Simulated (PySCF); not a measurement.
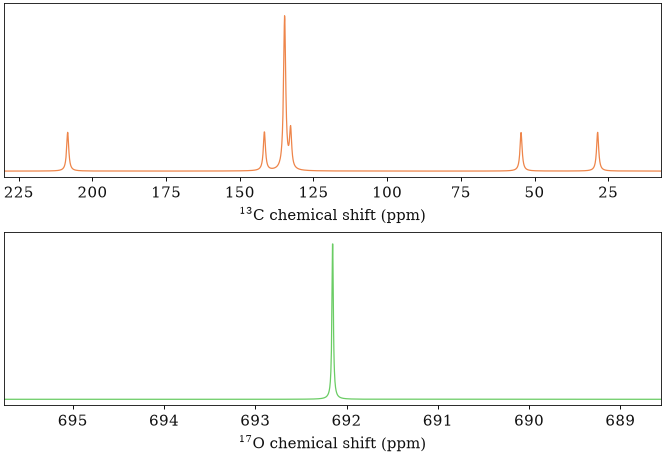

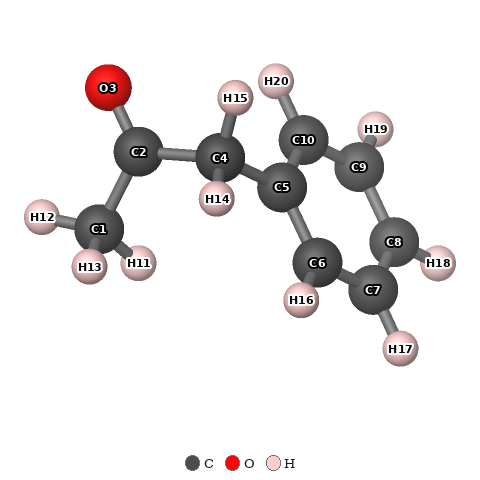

Spectrum and numbered structure of C₉H₁₀O, SMILES CC(=O)Cc1ccccc1. GIAO shifts, PBE0/pcSseg-1 with PySCF, at a PBE0-D3(BJ)/def2-SVP geometry (no frequency check), against TMS for ¹³C and H₂O for ¹⁷O computed at the same level (¹⁷O: a single water molecule, while the usual scale starts at liquid water and gives values some tens of ppm lower). Gas phase, fully decoupled, line heights follow the number of nuclei, widths are arbitrary (no quadrupolar broadening); values of one conformer, averaged over nuclei that symmetry or rotation about single bonds exchange, these motions taken as fast; other conformers aren't averaged in.

### Which ¹³C nuclei are the least shielded, and which the most?

Least shielded: C2 at 208.4 ppm. Most shielded: C1 at 28.6 ppm.

### Where does the ¹⁷O line lie?

At 692.2 ppm (O3).

Run time: the PBE0/pcSseg-1 NMR shielding run behind this (20 atoms in its input) needed 39 s of wall time on one thread (processor not recorded).
